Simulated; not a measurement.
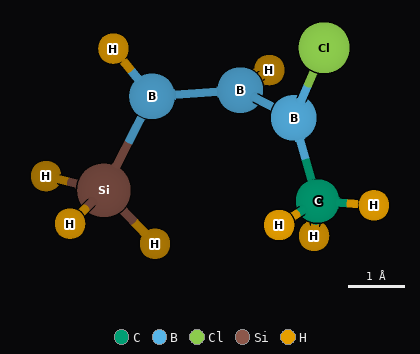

Fig. 1: The input geometry (ball-and-stick view, seen at a tilt).

Molecular dynamics, with input and output: CH$_{8}$B$_{3}$ClSi (part 1 of 4)

The run: molecular dynamics of CH$_{8}$B$_{3}$ClSi. Method and program: RKS B3LYP-D4/STO-3G.

One setting was made poor on purpose. It belongs to a series of runs on one base structure; here: dynamics from the start.

### Input file
```yaml
crystal:
  periodic: [false, false, false]
  atoms:
    - { symbol: C, position_ang: [0.221487, -0.017413, 2.194218] }
    - { symbol: B, position_ang: [1.038274, 0.751817, 1.084057] }
    - { symbol: Cl, position_ang: [1.768022, 2.343831, 1.517827] }
    - { symbol: B, position_ang: [1.230387, 0.242679, -0.468342] }
    - { symbol: B, position_ang: [0.106473, 0.482715, -1.573781] }
    - { symbol: Si, position_ang: [-1.357417, -0.829985, -1.744486] }
    - { symbol: H, position_ang: [0.117439, -1.090672, 1.977433] }
    - { symbol: H, position_ang: [0.659008, 0.102854, 3.197033] }
    - { symbol: H, position_ang: [-0.798351, 0.406993, 2.236732] }
    - { symbol: H, position_ang: [2.191646, -0.390365, -0.7268] }
    - { symbol: H, position_ang: [0.071695, 1.425753, -2.273323] }
    - { symbol: H, position_ang: [-1.182077, -1.998022, -0.913025] }
    - { symbol: H, position_ang: [-2.59931, -0.192693, -1.360483] }
    - { symbol: H, position_ang: [-1.480277, -1.266693, -3.118259] }
basis:
  gaussian: { orbitals: STO-3G }
hamiltonian:
  xc: b3lyp
  dispersion: d4
md:
  timestep: 1.0
  n_steps: 150
  ensemble: nvt_langevin
  temperature: 1000.0
  initial_velocities: maxwell_boltzmann
  seed: 382150
  friction: 0.5
```

Machine: 1 thread of Arm Neoverse V1, 24 GiB of memory available, shared host.

Run as:
```bash
dft run input.yaml --threads 1 --pin off --max-ram 2048MiB --backend cpu --events-out ev --progress --plain --runs-dir out
```

### Log
```
Engine: dft, aarch64-unknown-linux-gnu
Functional definition: B3LYP
  parameter a0 = 0.2
  parameter ax = 0.72
  parameter ac = 0.81
  exchange = (1 - a0 - ax)*slater_x + ax*b88_x + a0*exact_x
  correlation = (1 - ac)*vwn_rpa_c + ac*lyp_c
640 factors; integrals over basis functions are off by at most 5.1e-5 eV
mean field evaluation 1: about -23330.1117 eV, gradient 1.9e1 eV
mean field evaluation 2: about -23330.3119 eV, gradient 1.8e1 eV
mean field evaluation 4: about -23331.4996 eV, gradient 5.7e-1 eV
mean field evaluation 8: about -23331.4067 eV, gradient 2.0e-2 eV
mean field -23331.40671873 eV, -857.4133823179 hartree, gradient 3.8e-5 eV, S^2 0.000000; 0 other end points of the search recorded, 0 dependent functions left out
the calculation of the forces begins
reference -23331.40694992 eV, -857.4133908138 hartree; 30, 30 occupied and 16, 16 virtual orbitals, 640 factors
md step     0: t =     0.00 fs  T =   928.6 K  F+E_penalty+E_count = -23331.93084641 eV  E_kin = 1.680380 eV  (22 SCF iters)
these checks for a lower state are left out or cut short: starts, cluster_reference, orbital_swaps, neighbouring_geometries, increment
640 factors; integrals over basis functions are off by at most 5.1e-5 eV
mean field evaluation 16: about -23331.4022 eV, gradient 1.1e-2 eV
mean field -23331.30733931 eV, -857.4097301914 hartree, gradient 1.6e-5 eV, S^2 0.000000; 0 other end points of the search recorded, 0 dependent functions left out
the calculation of the forces begins
reference -23331.30757070 eV, -857.4097386951 hartree; 30, 30 occupied and 16, 16 virtual orbitals, 640 factors
md step     1: t =     1.00 fs  T =   742.8 K  F+E_penalty+E_count = -23331.83141933 eV  E_kin = 1.344116 eV  (24 SCF iters, 5 dispersion substeps)
[... from here on the SCF iterations and repeated set-up lines of each step are left out, up to the last step ...]
md step     2: t =     2.00 fs  T =   942.6 K  F+E_penalty+E_count = -23331.55048516 eV  E_kin = 1.705800 eV  (24 SCF iters, 5 dispersion substeps)
md step     3: t =     3.00 fs  T =  1030.5 K  F+E_penalty+E_count = -23331.27259670 eV  E_kin = 1.864836 eV  (24 SCF iters, 5 dispersion substeps)
md step     4: t =     4.00 fs  T =  1086.2 K  F+E_penalty+E_count = -23331.23526303 eV  E_kin = 1.965568 eV  (24 SCF iters, 5 dispersion substeps)
md step     5: t =     5.00 fs  T =  1166.1 K  F+E_penalty+E_count = -23331.32216608 eV  E_kin = 2.110281 eV  (24 SCF iters, 5 dispersion substeps)
md step     6: t =     6.00 fs  T =   963.2 K  F+E_penalty+E_count = -23331.41466266 eV  E_kin = 1.742978 eV  (24 SCF iters, 5 dispersion substeps)
md step     7: t =     7.00 fs  T =   839.8 K  F+E_penalty+E_count = -23331.38437043 eV  E_kin = 1.519729 eV  (24 SCF iters, 5 dispersion substeps)
md step     8: t =     8.00 fs  T =   698.3 K  F+E_penalty+E_count = -23331.23910904 eV  E_kin = 1.263653 eV  (25 SCF iters, 5 dispersion substeps)
md step     9: t =     9.00 fs  T =   432.5 K  F+E_penalty+E_count = -23331.15708829 eV  E_kin = 0.782585 eV  (24 SCF iters, 5 dispersion substeps)
md step    10: t =    10.00 fs  T =   836.1 K  F+E_penalty+E_count = -23331.27069476 eV  E_kin = 1.513075 eV  (24 SCF iters, 5 dispersion substeps)
md step    11: t =    11.00 fs  T =   891.9 K  F+E_penalty+E_count = -23331.41395271 eV  E_kin = 1.613995 eV  (24 SCF iters, 5 dispersion substeps)
md step    12: t =    12.00 fs  T =   870.2 K  F+E_penalty+E_count = -23331.44291444 eV  E_kin = 1.574702 eV  (24 SCF iters, 5 dispersion substeps)
md step    13: t =    13.00 fs  T =   989.3 K  F+E_penalty+E_count = -23331.40271794 eV  E_kin = 1.790206 eV  (24 SCF iters, 5 dispersion substeps)
md step    14: t =    14.00 fs  T =  1005.2 K  F+E_penalty+E_count = -23331.37997376 eV  E_kin = 1.819040 eV  (24 SCF iters, 5 dispersion substeps)
md step    15: t =    15.00 fs  T =  1201.3 K  F+E_penalty+E_count = -23331.29645015 eV  E_kin = 2.173915 eV  (24 SCF iters, 5 dispersion substeps)
md step    16: t =    16.00 fs  T =   858.0 K  F+E_penalty+E_count = -23331.27674904 eV  E_kin = 1.552628 eV  (24 SCF iters, 5 dispersion substeps)
md step    17: t =    17.00 fs  T =   959.8 K  F+E_penalty+E_count = -23331.37214652 eV  E_kin = 1.736823 eV  (24 SCF iters, 5 dispersion substeps)
md step    18: t =    18.00 fs  T =   862.6 K  F+E_penalty+E_count = -23331.39577816 eV  E_kin = 1.561012 eV  (23 SCF iters, 5 dispersion substeps)
md step    19: t =    19.00 fs  T =  1048.3 K  F+E_penalty+E_count = -23331.30402426 eV  E_kin = 1.896971 eV  (24 SCF iters, 5 dispersion substeps)
md step    20: t =    20.00 fs  T =   951.7 K  F+E_penalty+E_count = -23331.25364717 eV  E_kin = 1.722320 eV  (24 SCF iters, 5 dispersion substeps)
md step    21: t =    21.00 fs  T =   872.1 K  F+E_penalty+E_count = -23331.31510972 eV  E_kin = 1.578189 eV  (24 SCF iters, 5 dispersion substeps)
md step    22: t =    22.00 fs  T =  1146.7 K  F+E_penalty+E_count = -23331.40515794 eV  E_kin = 2.075101 eV  (24 SCF iters, 5 dispersion substeps)
md step    23: t =    23.00 fs  T =   924.8 K  F+E_penalty+E_count = -23331.41020651 eV  E_kin = 1.673628 eV  (24 SCF iters, 5 dispersion substeps)
md step    24: t =    24.00 fs  T =   509.1 K  F+E_penalty+E_count = -23331.33012503 eV  E_kin = 0.921281 eV  (24 SCF iters, 5 dispersion substeps)
md step    25: t =    25.00 fs  T =   533.8 K  F+E_penalty+E_count = -23331.36080478 eV  E_kin = 0.965976 eV  (24 SCF iters, 5 dispersion substeps)
md step    26: t =    26.00 fs  T =   648.3 K  F+E_penalty+E_count = -23331.31276794 eV  E_kin = 1.173186 eV  (24 SCF iters, 5 dispersion substeps)
md step    27: t =    27.00 fs  T =  1211.4 K  F+E_penalty+E_count = -23331.22853901 eV  E_kin = 2.192161 eV  (24 SCF iters, 5 dispersion substeps)
md step    28: t =    28.00 fs  T =  1240.2 K  F+E_penalty+E_count = -23331.17867220 eV  E_kin = 2.244258 eV  (24 SCF iters, 5 dispersion substeps)
md step    29: t =    29.00 fs  T =   825.5 K  F+E_penalty+E_count = -23331.01039405 eV  E_kin = 1.493863 eV  (24 SCF iters, 5 dispersion substeps)
md step    30: t =    30.00 fs  T =  1162.9 K  F+E_penalty+E_count = -23330.88438733 eV  E_kin = 2.104417 eV  (24 SCF iters, 5 dispersion substeps)
md step    31: t =    31.00 fs  T =  1069.3 K  F+E_penalty+E_count = -23330.71332059 eV  E_kin = 1.935074 eV  (24 SCF iters, 5 dispersion substeps)
md step    32: t =    32.00 fs  T =   633.6 K  F+E_penalty+E_count = -23330.55183236 eV  E_kin = 1.146536 eV  (24 SCF iters, 5 dispersion substeps)
md step    33: t =    33.00 fs  T =  1022.5 K  F+E_penalty+E_count = -23330.74267007 eV  E_kin = 1.850445 eV  (24 SCF iters, 5 dispersion substeps)
md step    34: t =    34.00 fs  T =   927.5 K  F+E_penalty+E_count = -23330.88366930 eV  E_kin = 1.678494 eV  (24 SCF iters, 5 dispersion substeps)
md step    35: t =    35.00 fs  T =   792.0 K  F+E_penalty+E_count = -23330.86747214 eV  E_kin = 1.433276 eV  (24 SCF iters, 5 dispersion substeps)
md step    36: t =    36.00 fs  T =   654.7 K  F+E_penalty+E_count = -23330.87618630 eV  E_kin = 1.184767 eV  (24 SCF iters, 5 dispersion substeps)
md step    37: t =    37.00 fs  T =   736.2 K  F+E_penalty+E_count = -23330.81430639 eV  E_kin = 1.332341 eV  (24 SCF iters, 5 dispersion substeps)
md step    38: t =    38.00 fs  T =  1078.4 K  F+E_penalty+E_count = -23330.68336576 eV  E_kin = 1.951573 eV  (23 SCF iters, 5 dispersion substeps)
md step    39: t =    39.00 fs  T =   708.8 K  F+E_penalty+E_count = -23330.55144323 eV  E_kin = 1.282728 eV  (24 SCF iters, 5 dispersion substeps)
md step    40: t =    40.00 fs  T =   998.6 K  F+E_penalty+E_count = -23330.43064172 eV  E_kin = 1.807107 eV  (24 SCF iters, 5 dispersion substeps)
md step    41: t =    41.00 fs  T =   840.5 K  F+E_penalty+E_count = -23330.43600994 eV  E_kin = 1.520937 eV  (24 SCF iters, 5 dispersion substeps)
md step    42: t =    42.00 fs  T =   992.0 K  F+E_penalty+E_count = -23330.46405471 eV  E_kin = 1.795093 eV  (24 SCF iters, 5 dispersion substeps)
md step    43: t =    43.00 fs  T =   643.8 K  F+E_penalty+E_count = -23330.48280713 eV  E_kin = 1.164988 eV  (24 SCF iters, 5 dispersion substeps)
md step    44: t =    44.00 fs  T =   756.2 K  F+E_penalty+E_count = -23330.48050744 eV  E_kin = 1.368527 eV  (24 SCF iters, 5 dispersion substeps)
md step    45: t =    45.00 fs  T =  1105.6 K  F+E_penalty+E_count = -23330.43115762 eV  E_kin = 2.000650 eV  (24 SCF iters, 5 dispersion substeps)
md step    46: t =    46.00 fs  T =  1089.6 K  F+E_penalty+E_count = -23330.46919771 eV  E_kin = 1.971773 eV  (24 SCF iters, 5 dispersion substeps)
md step    47: t =    47.00 fs  T =  1169.2 K  F+E_penalty+E_count = -23330.63210484 eV  E_kin = 2.115825 eV  (24 SCF iters, 5 dispersion substeps)
md step    48: t =    48.00 fs  T =  1054.1 K  F+E_penalty+E_count = -23330.63181946 eV  E_kin = 1.907461 eV  (24 SCF iters, 5 dispersion substeps)
md step    49: t =    49.00 fs  T =  1601.9 K  F+E_penalty+E_count = -23330.80707965 eV  E_kin = 2.898939 eV  (24 SCF iters, 5 dispersion substeps)
md step    50: t =    50.00 fs  T =  1035.4 K  F+E_penalty+E_count = -23331.01421440 eV  E_kin = 1.873693 eV  (24 SCF iters, 7 dispersion substeps)
md step    51: t =    51.00 fs  T =  1199.0 K  F+E_penalty+E_count = -23331.14356986 eV  E_kin = 2.169730 eV  (25 SCF iters, 7 dispersion substeps)
md step    52: t =    52.00 fs  T =   927.4 K  F+E_penalty+E_count = -23331.16259987 eV  E_kin = 1.678308 eV  (24 SCF iters, 7 dispersion substeps)
md step    53: t =    53.00 fs  T =   999.6 K  F+E_penalty+E_count = -23331.08952166 eV  E_kin = 1.808840 eV  (24 SCF iters, 7 dispersion substeps)
md step    54: t =    54.00 fs  T =   995.6 K  F+E_penalty+E_count = -23331.01195462 eV  E_kin = 1.801597 eV  (24 SCF iters, 7 dispersion substeps)
md step    55: t =    55.00 fs  T =  1036.4 K  F+E_penalty+E_count = -23331.01243258 eV  E_kin = 1.875430 eV  (24 SCF iters, 7 dispersion substeps)
md step    56: t =    56.00 fs  T =   895.5 K  F+E_penalty+E_count = -23331.17959482 eV  E_kin = 1.620508 eV  (24 SCF iters, 7 dispersion substeps)
md step    57: t =    57.00 fs  T =   635.4 K  F+E_penalty+E_count = -23331.20294051 eV  E_kin = 1.149919 eV  (24 SCF iters, 7 dispersion substeps)
md step    58: t =    58.00 fs  T =   842.0 K  F+E_penalty+E_count = -23331.05875873 eV  E_kin = 1.523696 eV  (23 SCF iters, 7 dispersion substeps)
md step    59: t =    59.00 fs  T =   876.4 K  F+E_penalty+E_count = -23330.97478255 eV  E_kin = 1.586029 eV  (25 SCF iters, 7 dispersion substeps)
md step    60: t =    60.00 fs  T =   872.2 K  F+E_penalty+E_count = -23330.92908865 eV  E_kin = 1.578288 eV  (24 SCF iters, 7 dispersion substeps)
md step    61: t =    61.00 fs  T =   873.8 K  F+E_penalty+E_count = -23330.90417621 eV  E_kin = 1.581352 eV  (24 SCF iters, 7 dispersion substeps)
md step    62: t =    62.00 fs  T =   981.1 K  F+E_penalty+E_count = -23330.95647977 eV  E_kin = 1.775447 eV  (24 SCF iters, 7 dispersion substeps)
md step    63: t =    63.00 fs  T =   952.6 K  F+E_penalty+E_count = -23331.05918504 eV  E_kin = 1.723828 eV  (24 SCF iters, 7 dispersion substeps)
md step    64: t =    64.00 fs  T =   866.0 K  F+E_penalty+E_count = -23331.05392961 eV  E_kin = 1.567105 eV  (24 SCF iters, 7 dispersion substeps)
md step    65: t =    65.00 fs  T =  1250.3 K  F+E_penalty+E_count = -23331.08022229 eV  E_kin = 2.262596 eV  (24 SCF iters, 7 dispersion substeps)
md step    66: t =    66.00 fs  T =  1385.8 K  F+E_penalty+E_count = -23330.99370344 eV  E_kin = 2.507763 eV  (24 SCF iters, 7 dispersion substeps)
md step    67: t =    67.00 fs  T =  1053.8 K  F+E_penalty+E_count = -23330.75412191 eV  E_kin = 1.907086 eV  (24 SCF iters, 7 dispersion substeps)
md step    68: t =    68.00 fs  T =  1160.1 K  F+E_penalty+E_count = -23330.63447368 eV  E_kin = 2.099440 eV  (24 SCF iters, 7 dispersion substeps)
md step    69: t =    69.00 fs  T =   948.2 K  F+E_penalty+E_count = -23330.54767578 eV  E_kin = 1.715830 eV  (24 SCF iters, 7 dispersion substeps)
md step    70: t =    70.00 fs  T =   672.7 K  F+E_penalty+E_count = -23330.65439282 eV  E_kin = 1.217271 eV  (24 SCF iters, 7 dispersion substeps)
md step    71: t =    71.00 fs  T =   984.0 K  F+E_penalty+E_count = -23330.80771910 eV  E_kin = 1.780603 eV  (24 SCF iters, 7 dispersion substeps)
md step    72: t =    72.00 fs  T =   835.5 K  F+E_penalty+E_count = -23330.79319667 eV  E_kin = 1.511972 eV  (24 SCF iters, 7 dispersion substeps)
md step    73: t =    73.00 fs  T =   983.7 K  F+E_penalty+E_count = -23330.76144646 eV  E_kin = 1.780151 eV  (25 SCF iters, 7 dispersion substeps)
md step    74: t =    74.00 fs  T =  1196.9 K  F+E_penalty+E_count = -23330.67932149 eV  E_kin = 2.166018 eV  (25 SCF iters, 7 dispersion substeps)
md step    75: t =    75.00 fs  T =  1376.9 K  F+E_penalty+E_count = -23330.68311578 eV  E_kin = 2.491707 eV  (25 SCF iters, 7 dispersion substeps)
md step    76: t =    76.00 fs  T =  1245.9 K  F+E_penalty+E_count = -23330.75127215 eV  E_kin = 2.254649 eV  (25 SCF iters, 7 dispersion substeps)
md step    77: t =    77.00 fs  T =  1260.4 K  F+E_penalty+E_count = -23330.94970560 eV  E_kin = 2.280835 eV  (23 SCF iters, 7 dispersion substeps)
md step    78: t =    78.00 fs  T =  1438.7 K  F+E_penalty+E_count = -23331.09774815 eV  E_kin = 2.603489 eV  (25 SCF iters, 7 dispersion substeps)
md step    79: t =    79.00 fs  T =   945.5 K  F+E_penalty+E_count = -23330.84102916 eV  E_kin = 1.711037 eV  (25 SCF iters, 7 dispersion substeps)
md step    80: t =    80.00 fs  T =   947.8 K  F+E_penalty+E_count = -23330.65683253 eV  E_kin = 1.715181 eV  (25 SCF iters, 7 dispersion substeps)
md step    81: t =    81.00 fs  T =  1249.8 K  F+E_penalty+E_count = -23330.86001612 eV  E_kin = 2.261689 eV  (24 SCF iters, 7 dispersion substeps)
md step    82: t =    82.00 fs  T =  1160.5 K  F+E_penalty+E_count = -23331.07844932 eV  E_kin = 2.100002 eV  (24 SCF iters, 7 dispersion substeps)
md step    83: t =    83.00 fs  T =  1284.8 K  F+E_penalty+E_count = -23331.20674525 eV  E_kin = 2.325114 eV  (25 SCF iters, 7 dispersion substeps)
md step    84: t =    84.00 fs  T =   843.9 K  F+E_penalty+E_count = -23331.10973929 eV  E_kin = 1.527116 eV  (25 SCF iters, 7 dispersion substeps)
md step    85: t =    85.00 fs  T =  1118.4 K  F+E_penalty+E_count = -23330.81394477 eV  E_kin = 2.023925 eV  (25 SCF iters, 7 dispersion substeps)
md step    86: t =    86.00 fs  T =   827.2 K  F+E_penalty+E_count = -23330.52937032 eV  E_kin = 1.497017 eV  (25 SCF iters, 7 dispersion substeps)
md step    87: t =    87.00 fs  T =  1094.1 K  F+E_penalty+E_count = -23330.44256915 eV  E_kin = 1.979864 eV  (25 SCF iters, 7 dispersion substeps)
md step    88: t =    88.00 fs  T =  1248.4 K  F+E_penalty+E_count = -23330.54588266 eV  E_kin = 2.259240 eV  (25 SCF iters, 7 dispersion substeps)
md step    89: t =    89.00 fs  T =  1132.1 K  F+E_penalty+E_count = -23330.73012542 eV  E_kin = 2.048612 eV  (25 SCF iters, 7 dispersion substeps)
md step    90: t =    90.00 fs  T =   700.2 K  F+E_penalty+E_count = -23330.84533726 eV  E_kin = 1.267122 eV  (24 SCF iters, 7 dispersion substeps)
md step    91: t =    91.00 fs  T =   992.8 K  F+E_penalty+E_count = -23330.79892522 eV  E_kin = 1.796580 eV  (24 SCF iters, 7 dispersion substeps)
md step    92: t =    92.00 fs  T =   754.8 K  F+E_penalty+E_count = -23330.74749693 eV  E_kin = 1.365902 eV  (24 SCF iters, 7 dispersion substeps)
md step    93: t =    93.00 fs  T =   836.6 K  F+E_penalty+E_count = -23330.69351030 eV  E_kin = 1.513913 eV  (24 SCF iters, 7 dispersion substeps)
md step    94: t =    94.00 fs  T =  1407.5 K  F+E_penalty+E_count = -23330.67106647 eV  E_kin = 2.547136 eV  (24 SCF iters, 7 dispersion substeps)
md step    95: t =    95.00 fs  T =  1185.9 K  F+E_penalty+E_count = -23330.64354307 eV  E_kin = 2.146123 eV  (24 SCF iters, 7 dispersion substeps)
md step    96: t =    96.00 fs  T =  1224.5 K  F+E_penalty+E_count = -23330.61408346 eV  E_kin = 2.215920 eV  (23 SCF iters, 7 dispersion substeps)
md step    97: t =    97.00 fs  T =  1097.0 K  F+E_penalty+E_count = -23330.49556531 eV  E_kin = 1.985209 eV  (24 SCF iters, 5 dispersion substeps)
```

Timing: the B3LYP-D4/STO-3G dynamics run behind this (14 atoms in its input) needed 8.6 min on one thread of Arm Neoverse V1. The machine was shared, so the time is rough. The program was a development build.
